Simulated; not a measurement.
**Run report: PaBr3, single-point calculation (part 1 of 2)**

PaBr3 (4 atoms in the cell), computed with DFT, PBEsol, plane waves, PAW, spin-polarised.

The structure was built on a prototype by a generator; it need not be a known phase. Figures and captions count atoms from 1; the log counts them from 0 in places.

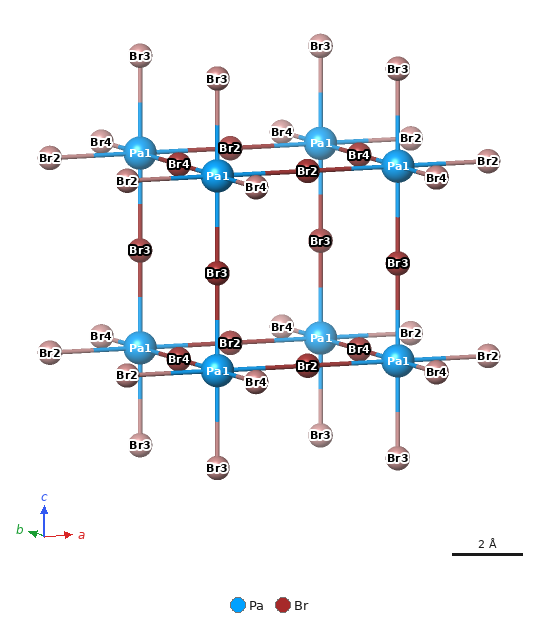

Figure 1. The structure as given in the input (ball-and-stick view of the cell of the calculation, seen slightly off an axis; neighbours outside the cell are drawn fainter; atoms are numbered from 1 in the order of the input). Near neighbours in the crystal (not all of them lie inside the picture): Pa has 6 Br at 2.82 Å; Br has 2 Pa at 2.82 Å.

Results in brief:

```tsv
quantity	value
outcome	converged
space group (tolerance 0.01 Å)	Pm-3m (221)
electrons treated	34
free energy	−21680.6135 eV
Fermi energy	4.460 eV
net moment of the cell	2.00 μB
integrated absolute moment	2.19 μB
pressure	−0.02 GPa
largest force (length of the vector)	under 0.001 eV/Å
hardware	4 threads of Intel Xeon @ 2.50GHz (Skylake/Cascade Lake), 12 GiB of memory available, shared host
wall time	9.7 s (CPU time 34 s)
peak memory	0.64 GiB
```

Settings chosen away from the usual ones: scf.convergence.dr2_threshold = 1e-06, scf.occupations.method = "cold", scf.occupations.width = 0.1. The program warns: the SCF threshold is loose for the printed forces; the state was not tested for a lower one; the SCF threshold is looser than advised for the printed stress; the exchange-correlation potential is rough where the density is thin. Spin–orbit coupling is left out, which matters for Pa.

Input file:
```yaml
crystal:
  lattice:
    - [5.6491960104, 0.0, 0.0]
    - [0.0, 5.6491960104, 0.0]
    - [0.0, 0.0, 5.6491960104]
  atoms:
    - { symbol: Pa, position: [0.0, 0.0, 0.0], spin: 2.0 }
    - { symbol: Br, position: [0.5, 0.0, 0.0] }
    - { symbol: Br, position: [0.0, 0.0, 0.5] }
    - { symbol: Br, position: [0.0, 0.5, 0.0] }
basis:
  ecutwfc: 420
  ecutrho_ratio: 4
kpoints:
  mp_grid: { grid: [6, 6, 6] }
hamiltonian:
  xc: pbesol
scf:
  occupations: { method: cold, width: 0.1 }
  convergence: { dr2_threshold: 1.0e-06 }
output:
  forces: true
  stress: true
  write_density: true
  write_potential: true
  elf: true
  volumetric_format: npy
magnetization:
  spin_polarized: true
```

Launch command:
```bash
dft run input.yaml --threads 4 --pin off --max-ram 4096MiB --backend cpu --events-out ev --progress --plain --runs-dir out
```

Output:
```
Warning: scf.convergence.dr2_threshold = 1e-6 eV is looser than this run's default, which is 1e-7 eV or tighter. The error in the forces grows as the threshold's square root, so leave the key out unless less accurate forces are enough
Warning: output.stress: scf.convergence.dr2_threshold = 1e-6 eV is looser than the 4e-10 eV advised for a printed stress (1e-10 eV for each atom of the cell: 4). What an SCF threshold leaves in a stress goes as its square root, and in the free energy as the threshold itself, and one threshold admits the most on a small cell: of the crystals measured, under no hybrid functional and no lock of the moments, on runs that ended without the residual-converged pass, on stresses that held no estimate of that error, the worst erred by over 100 MPa in a component at 1e-7 eV an atom and by under 5 at 1e-10. Set scf.convergence.dr2_threshold to 4e-10 eV or tighter. The threshold is an SCF's pass mark: one that does not reach it within its budget of iterations ends unconverged, or closes short of it on a stop that the run arms, and scf.convergence.dr2_threshold's page says what that costs each kind of run
band count auto-derived: 27 (N_el = 34.0; filled up to band 17; 22 by the electrons, moments and atoms)
Engine: dft, x86_64-unknown-linux-gnu
Pseudopotentials: kind: paw
Pseudopotential: Pa, paw, valence charge 13, recommended cutoff 420 eV (normal), Pa.paw
Pseudopotential: Br, paw, valence charge 7, recommended cutoff 420 eV (normal), Br.paw
Functional definition: PBEsol
  exchange = pbesol_x
  correlation = pbesol_c
Crystal: 4 atoms, lattice volume = 180.285 Å³
Basis set: ecut = 420 eV, 3575 PW (Γ), exchange–correlation on 80×80×80 points (8 copies of the dense FFT grid, shifted against one another)
Bands: 27, of which v1, the nominal top of the filled ones, is band 17 counted from 1 (16 counted from 0)
Symmetry: 48 space group operations
Space group: Pm-3m (ITA 221), of the structure as read, at distance tolerance 5.6e-5 Å
Magnetic group: BNS 221.92 (UNI 1594), of the structure as read, at distance tolerance 5.6e-5 Å
k-points: 20 of 216
Non-local potential: Pa, projectors of the file, l = 0: 3, l = 1: 2, l = 2: 2, l = 3: 3
Non-local potential: Br, projectors of the file, l = 0: 2, l = 1: 2, l = 2: 2
PAW form: soft (Blöchl's): semilocal exchange-correlation on the pseudo side does not see the compensation charge
PAW frozen core: Pa, regenerated for the run's functional, and the local potential with it (the file was generated under x = pbe(κ = 0.804, μ = 0.2195149727645171), c = pbe(β = 0.06672455060314922))
PAW frozen core: Br, regenerated for the run's functional, and the local potential with it (the file was generated under x = pbe(κ = 0.804, μ = 0.2195149727645171), c = pbe(β = 0.06672455060314922))
PAW one-centre angular grid: Pa, 590 points (default); XC on 64 Gauss nodes
PAW one-centre angular grid: Br, 110 points (default); XC on 64 Gauss nodes
Initial density: superposition of atomic densities (chi_scale 0.1, normalization cell, long waves kept (reshape's long-wave potential 0.00 eV rms))
Starting moments: Σ|m| = 2 μB on 1 of 4 sites
Initial wavefunctions: pseudopotential atomic-orbital guess
Functional: x = pbesol(κ = 0.804, μ = 0.12345679012345678), c = pbesol(β = 0.046)
SCF iter   1: F=—  HF=-21680.495824 eV  |F-HF|=—  |Δ(HF+E_count)|=         —  Δρ=1.05e-2 (↑1.03e-2 ↓1.05e-2)  dr2=1.87e0  dr2_m=1.42e-2  M=1.819 μB ∫|m|=1.984 μB  β_m=0.30  ethr=3.10e-3  ⟨swp⟩=6.5  Hψ=5373  notcnv=0
Mixer restart at iter 1: flushing history
preconditioner: auto → none  [metal: Δε(μ)=0.006 eV  Ē_g=5.074 eV  σ=0.100 eV  W_gap=0.03  n_scr=26 (ndim 8)  ℏωp=12.4 eV  f_vac=0.212  D(μ)=11.32/eV (n_scr^D=122)  sad-step TF]
SCF iter   2: F=—  HF=-21680.476460 eV  |F-HF|=—  |Δ(HF+E_count)|=   1.94e-2  Δρ=8.03e-3 (↑8.03e-3 ↓7.30e-3)  dr2=1.09e0  dr2_m=7.23e-3  M=1.888 μB ∫|m|=2.055 μB  β_m=0.62  ethr=3.10e-3  ⟨swp⟩=2.0  Hψ=1658  notcnv=0  defer=68
SCF iter   3: F=—  HF=-21680.597657 eV  |F-HF|=—  |Δ(HF+E_count)|=   1.21e-1  Δρ=2.30e-3 (↑2.30e-3 ↓1.25e-3)  dr2=1.91e-2  dr2_m=1.66e-3  M=2.000 μB ∫|m|=2.184 μB  β_m=0.67  ethr=3.10e-3  ⟨swp⟩=3.0  Hψ=2379  notcnv=0  defer=68
SCF iter   4: F=—  HF=-21680.619179 eV  |F-HF|=—  |Δ(HF+E_count)|=   2.15e-2  Δρ=1.57e-3 (↑1.57e-3 ↓4.10e-4)  dr2=3.05e-3  dr2_m=1.18e-3  M=2.000 μB ∫|m|=2.192 μB  β_m=0.82  ethr=5.62e-5  ⟨swp⟩=2.3  Hψ=2103  notcnv=0  defer=65
SCF iter   5: F=—  HF=-21680.632898 eV  |F-HF|=—  |Δ(HF+E_count)|=   1.37e-2  Δρ=6.09e-4 (↑6.09e-4 ↓2.14e-4)  dr2=3.39e-4  dr2_m=2.28e-4  M=2.000 μB ∫|m|=2.191 μB  β_m=0.91  ethr=8.97e-6  ⟨swp⟩=2.0  Hψ=2092  notcnv=0  defer=66
SCF iter   6: F=—  HF=-21680.636933 eV  |F-HF|=—  |Δ(HF+E_count)|=   4.03e-3  Δρ=4.47e-4 (↑4.47e-4 ↓3.61e-5)  dr2=5.51e-4  dr2_m=7.76e-5  M=2.000 μB ∫|m|=2.189 μB  β_m=0.96  ethr=9.97e-7  ⟨swp⟩=2.0  Hψ=1892  notcnv=0  defer=66
SCF iter   7: F=—  HF=-21680.613462 eV  |F-HF|=—  |Δ(HF+E_count)|=         —  Δρ=5.91e-4 (↑5.91e-4 ↓4.86e-5)  dr2=6.51e-4  dr2_m=1.40e-4  M=2.000 μB ∫|m|=2.188 μB  β_m=0.96  ethr=9.97e-7  ⟨swp⟩=2.5  Hψ=2094  notcnv=0  defer=66
Mixer restart at iter 7: flushing history
iteration 7: the input's own smearing fills from here on; a Gaussian of 0.1 eV has filled iterations ahead of it
SCF iter   8: F=—  HF=-21680.615323 eV  |F-HF|=—  |Δ(HF+E_count)|=   1.86e-3  S|Δr|=    0.00e0  Δρ=2.13e-3 (↑2.13e-3 ↓2.38e-4)  dr2=1.52e-2  dr2_m=1.55e-3  M=2.000 μB ∫|m|=2.196 μB  β_m=0.34  ethr=9.97e-7  ⟨swp⟩=2.5  Hψ=2132  notcnv=0  defer=66  recentre
SCF iter   9: F=—  HF=-21680.613458 eV  |F-HF|=—  |Δ(HF+E_count)|=   1.86e-3  S|Δr|=    0.00e0  Δρ=3.93e-4 (↑3.93e-4 ↓2.86e-5)  dr2=3.22e-4  dr2_m=6.15e-5  M=2.000 μB ∫|m|=2.188 μB  β_m=0.40  ethr=9.97e-7  ⟨swp⟩=2.5  Hψ=2034  notcnv=0  defer=66
SCF iter  10: F=—  HF=-21680.613451 eV  |F-HF|=—  |Δ(HF+E_count)|=   7.08e-6  S|Δr|=    0.00e0  Δρ=9.28e-5 (↑9.28e-5 ↓1.56e-5)  dr2=1.27e-5  dr2_m=3.58e-6  M=2.000 μB ∫|m|=2.189 μB  β_m=0.52  ethr=9.46e-7  ⟨swp⟩=1.4  Hψ=1079  notcnv=0  defer=66
SCF iter  11: F=—  HF=-21680.613456 eV  |F-HF|=—  |Δ(HF+E_count)|=   5.15e-6  S|Δr|=    0.00e0  Δρ=2.46e-5 (↑2.46e-5 ↓6.32e-6)  dr2=1.07e-6  dr2_m=3.17e-7  M=2.000 μB ∫|m|=2.189 μB  β_m=0.60  ethr=3.74e-8  ⟨swp⟩=2.1  Hψ=1439  notcnv=0  defer=66
iter 12 met the thresholds in force, and the SCF goes on: an eigenvalue changes by 1.05 meV, over its tolerance of 0.50 meV (output.eigenvalues, Limitations)
SCF iter  12: F=-21680.613456 eV  HF=-21680.613456 eV  |F-HF|=4.58e-8  |Δ(HF+E_count)|=   1.06e-7  S|Δr|=    0.00e0  Δρ=6.46e-6 (↑6.46e-6 ↓1.89e-6)  dr2=7.88e-8  dr2_m=2.33e-8  M=2.000 μB ∫|m|=2.189 μB  β_m=0.70  ethr=2.94e-9  ⟨swp⟩=15.0  Hψ=8501  notcnv=0
SCF iter  13: F=-21680.613456 eV  HF=-21680.613456 eV  |F-HF|=2.36e-10  |Δ(HF+E_count)|=   1.41e-9  S|Δr|=    0.00e0  Δρ=5.24e-7 (↑5.24e-7 ↓1.83e-7)  dr2=4.65e-10  dr2_m=1.79e-10  M=2.000 μB ∫|m|=2.189 μB  ethr=2.32e-10  ⟨swp⟩=6.8  Hψ=5998  notcnv=0
SCF 1 converged in 13 iterations: F = -21680.613456 eV  dr2 = 4.65e-10
  greatest PAW one-centre occupation: 0.985 electrons in one spin orbital (limit 2), on the Pa atom at site 0 (counted from 0), in its partial waves of l = 0
```

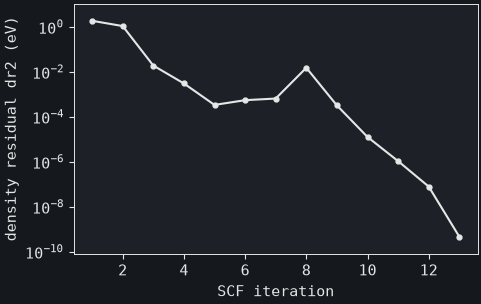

Figure 2. Convergence of the self-consistent field: density residual dr2 against the SCF iteration. The residual comes down, with one marked jump up, by a factor of about 25, at step 8.

```
WARN: The input density's exchange-correlation potential varies sharply where the density is thin. Do not read a vacuum level from v_tot or v_xc, or from such a field of the output density. On a cell that repeats whose density bears no net charge and no dipole along the vacuum's axis use v_es (v_loc + v_h of the components); under efield.dipole_correction with no amplitude use v_es + v_field, which holds any external_charges[].barrier, or the levels of the report's work_function block, which leave it out; under a non-zero efield.amplitude the vacuum is tilted and has no level; on a cell that repeats and bears such a dipole with no correction it is tilted too, and efield.dipole_correction with no amplitude gives each side of its ramp a level where efield: is served; in a cell that repeats whose density bears a net charge (total_charge, or a fill off its count) it is curved and has none; of a slab under crystal.periodic whose density bears no net charge use v_es, which has a level on each side, short of where the two are joined; of another it falls or rises all the way out and has none; of a slab beside external_charges read slab_vacuum_level instead, which it has where they leave it neutral. The grid or the basis barely resolves most such structure, and the values can differ between equally converged runs; as a rule a tighter scf.convergence.dr2_threshold does not remove it. Where the density itself ripples (under the LDA too) a higher basis.ecutwfc lessens it. The files hold the spikes' plane waves up to the density's cutoff. Files: v_tot and the like, and their columns of v_z.tsv (output.write_potential); v_xc and the like, and their columns of v_comp_z.tsv (output.write_potential_components); where files of the output density stand in their place, no point of their own thin density is over the threshold below, and this is of outcome.potential() and, of a run that writes arrays (npy), the arrays of these names. Measured: with its Gaussian average of σ = 0.25 Å subtracted twice, the exchange-correlation potential is over 0.1 eV at 587 of the grid points where the equally averaged density (valence and model cores) is under 1e-3 e/Å³, and 1.15 eV at the most among them, at an averaged density of 2.1e-4 e/Å³. See output.write_potential in the manual, Limitations
this state was not tested for a lower state beside it, because cold or Methfessel-Paxton smearing, or corrected tetrahedra, fill the levels in a way that the test cannot read (fill_not_monotonic; see scf.lower_state_search)
SCF converged after 13 iterations
an eigenvalue changed by more than its tolerance at an iteration that met the thresholds in force, so the SCF went on 1 time: the last check found none over its tolerance
Magnetization: 2.0000 μB (18.0000 up, 16.0000 down)
Absolute magnetization: 2.1882 μB (∫|ρ↑−ρ↓|, with the PAW one-centre terms)
Spin contamination: 0.0072 ħ² per cell (⟨S²⟩ above its minimum at these occupations)
Per-site moments (μB) at R_I (Å): [(1.4635342679269254, 1.165146677145), (-0.018647343253290937, 1.165146677145), (-0.018647343253290625, 1.165146677145), (-0.018647343253290476, 1.165146677145)]
Free energy (F): -21680.613456 eV
Harris-Foulkes:  -21680.613456 eV  (|F-HF|=2.36e-10)
Internal energy: -21680.612662 eV  (E = F + TS)
E sigma→0 (E₀):  -21680.613191 eV
Entropy (-TS):   -0.000794 eV (-0.199 meV/atom)
Fermi energy:    4.459555 eV
--- Per-component energies (eV) ---
  E_band       = -238.413179
  E_kinetic    = 647.079209
  E_local      = -2143.950250  (includes V_loc(G=0)·N_el)
  E_nonlocal   = 419.965632
  E_hartree    = 735.901843
  E_xc         = -1012.994823
  E_vxc        = -483.039526  (∫ρ·V_xc dr)
  E_paw        = -18899.335718  (= ΣΔE_a)
  E_vpaw       = -150.271149  (= ΣTr[D̂ρ^β])
  E_aug_tail   = 0.000001  (compensation charges beyond the density's cutoff)
  E_ewald      = -1427.713128
  E_core_change = 0.434573  (= ΣΔE_core)
  E_smearing   = -0.000794  (= −TS)
  E_closure    = 0.000000  (closes the sum)
  Σ components = -21680.613456   (vs F -21680.613456, Δ=0.00e0)
```
